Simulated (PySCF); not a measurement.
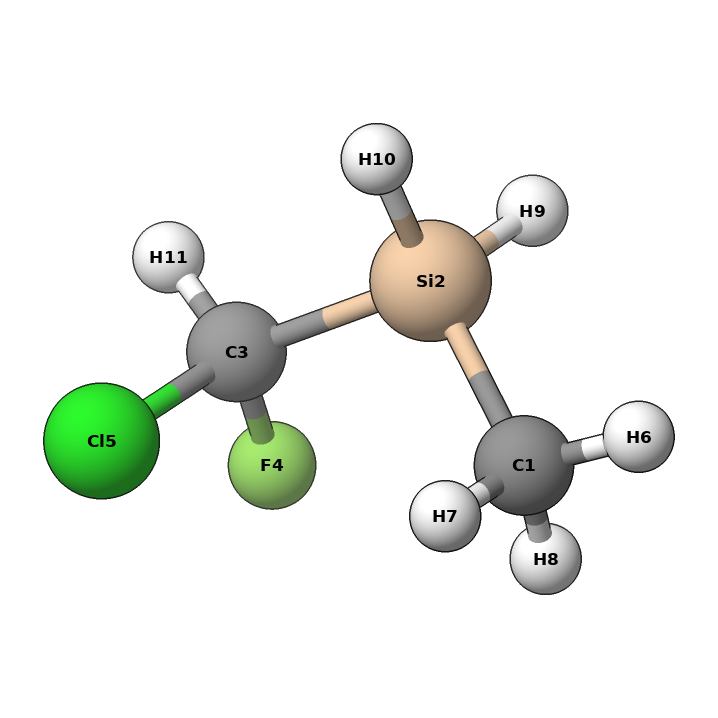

The computed structure is the end point of a GFN2-xTB optimisation. No frequency run is at hand to confirm it as a minimum. Properties computed with B3LYP/pcJ-1 indirect spin-spin coupling, non-relativistic, gas phase (PySCF 2.14.0). Isotopes: 13C, 19F, 1H, 29Si.

Give the spin–spin coupling constants of these pairs, with the number of bonds between them: C1/Si2, Si2/H10, Si2/C3, Si2/H9, C3/F4, Si2/F4, Si2/H11, Si2/H8, Si2/H7, Si2/H6, F4/H11, F4/H10.

```
    pair  bonds apart  J (Hz)
 C1, Si2            1   −55.2
Si2, H10            1  −221.2
 Si2, C3            1   −61.6
 Si2, H9            1  −214.0
  C3, F4            1  −318.5
 Si2, F4            2   −27.6
Si2, H11            2    −7.0
 Si2, H8            2     6.3
 Si2, H7            2     6.5
 Si2, H6            2     4.2
 F4, H11            2    52.8
 F4, H10            3    22.8
```

Density functionals are unreliable for couplings to fluorine, so those rows may be far off.

The geometry is semi-empirical. Around Si such bond lengths and angles can be off by a tenth of an ångström or more and by several degrees, and values that hang on the shape move with them.

The B3LYP/pcJ-1 indirect spin-spin coupling run behind this (11 atoms in its input) took 34 s of wall time on one thread of Arm Neoverse V1, with a peak memory of 0.83 GiB. The host was shared with other jobs, which can slow a run.
